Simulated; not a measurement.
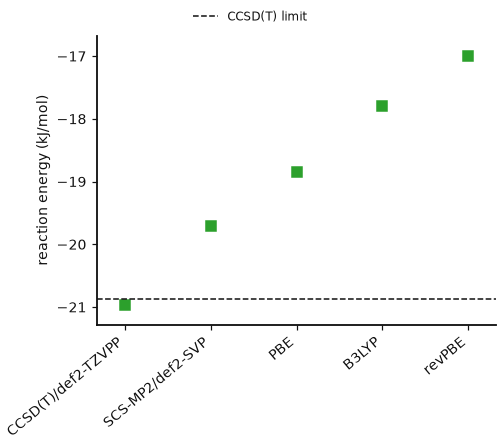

Electronic reaction energy of C₂H₆S₂Zn (C[S][Zn][S]C) + SiH₄S₂ (S[SiH2]S) → CH₄S₂Zn (C[S][Zn][SH]) + CH₆S₂Si (CS[SiH2]S) (SMILES in brackets) at several levels (functionals in def2-TZVPP unless a basis is named), isolated molecules at PBE0-D4 triple-zeta geometries, minima by their frequencies, no zero-point or thermal terms. The line is frozen-core CCSD(T) at the basis limit (MP2 extrapolated from triple and quadruple zeta, plus CCSD(T) less MP2 in a smaller set). Choice of cores on heavy atoms: Zn/Cu 3s3p. The distance of CCSD(T)/def2-TZVPP and SCS-MP2/def2-SVP to the limit includes basis error.

> Which level comes closest to the line (CCSD(T) limit), and which misses most?

Closest CCSD(T)/def2-TZVPP (−21.0 kJ/mol), against −20.9 kJ/mol; farthest revPBE (−17.0 kJ/mol).

> Give the values.

```
             level  kJ/mol  less CCSD(T) limit
CCSD(T)/def2-TZVPP   −21.0                −0.1
  SCS-MP2/def2-SVP   −19.7                 1.2
               PBE   −18.8                 2.0
             B3LYP   −17.8                 3.1
            revPBE   −17.0                 3.9
     CCSD(T) limit   −20.9                 0.0
```

Known limits of this run: no scalar relativity up to krypton; one conformer of each flexible molecule.
